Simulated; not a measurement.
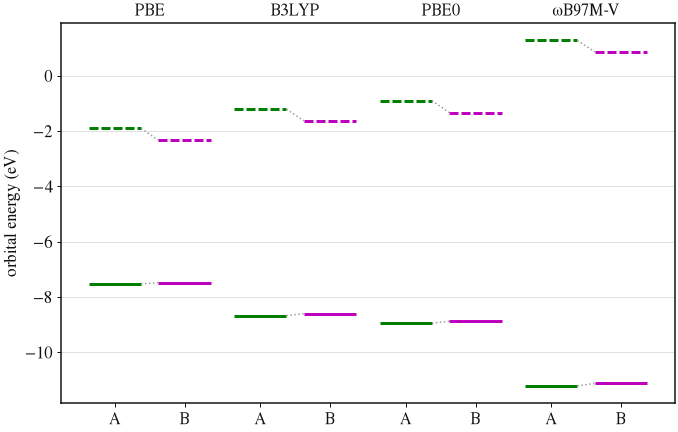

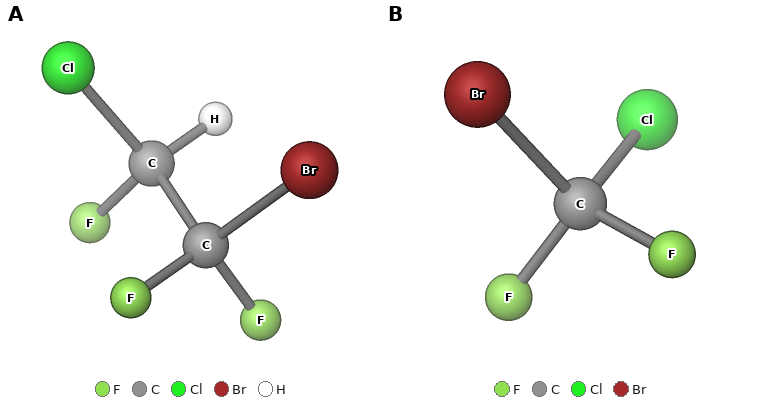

One change: A, C₂HBrClF₃ (SMILES F[C@@H](Cl)C(F)(F)Br), becomes B, CBrClF₂ (SMILES FC(F)(Cl)Br). CHClF (bound through C) on C is replaced by Cl. HOMO (solid) and LUMO (dashed) computed in def2-TZVPP at PBE0-D4/def2-TZVP geometries, both minima by their frequencies, gas phase. Empty levels above zero depend strongly on the basis.

**What does the change do to HOMO and LUMO?**

PBE: the HOMO rises by 0.05 eV, the LUMO falls by 0.43 eV, and the separation goes from 5.63 to 5.15 eV. B3LYP: the HOMO rises by 0.07 eV, the LUMO falls by 0.42 eV, and the separation goes from 7.47 to 6.97 eV. PBE0: the HOMO rises by 0.08 eV, the LUMO falls by 0.44 eV, and the separation goes from 8.05 to 7.54 eV. ωB97M-V: the HOMO rises by 0.09 eV, the LUMO falls by 0.42 eV, and the separation goes from 12.50 to 11.99 eV.

**Do the functionals agree on the effect?**

They agree on the direction for both levels; the HOMO shift lies between 0.05 and 0.09 eV and the LUMO shift between −0.44 and −0.42 eV, while the separations themselves differ by up to 6.9 eV between functionals.

Known limits of this run: one conformer of each flexible molecule.
